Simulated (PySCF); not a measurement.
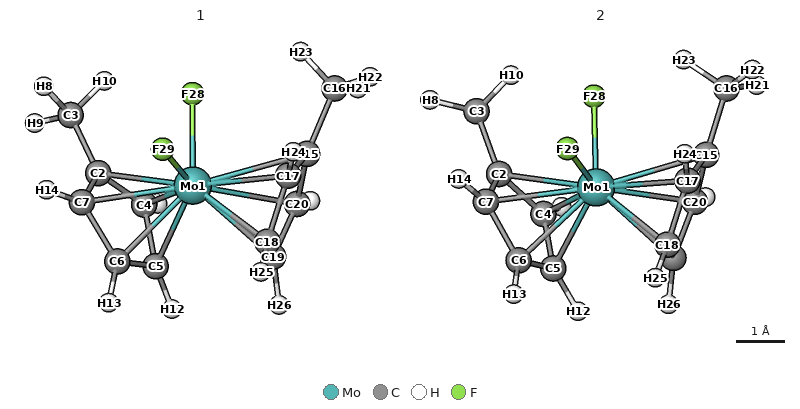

Two geometries of C12H14F2Mo, drawn at one scale. One is the start of a relaxation, the other its converged end. Style: ball-and-stick. Shown from a free direction.

Computed with PBE0-D3(BJ)/def2-SVP geometry optimisation, gas phase in PySCF. 

Which geometry has the lower energy?

Structure 2 is the relaxed one. The start comes from GFN2-xTB. Its atoms were then displaced at random by about 0.03 Å. An H atom moves most after the best rigid fit: 0.89 Å. Largest moves by element: H 0.89 Å, C 0.20 Å, Mo 0.12 Å, F 0.11 Å. Some distances before and after: C–Mo 2.439 → 2.304 Å, C–C 1.542 → 1.435 Å, C–H 1.005 → 1.088 Å, C–Mo 2.503 → 2.423 Å. Bond angles that change, for instance: Mo–C–H 139.5° → 125.5°, Mo–C–H 136.5° → 124.9°, Mo–C–H 129.0° → 117.7°. Among other motions, torsion angles change about C–C by about 45°. After 30 geometry steps the energy has fallen by 182.9 kJ/mol. Cost: 17 min on 2 threads of Intel(R) Xeon(R) 6975P-C, with other jobs on the host.
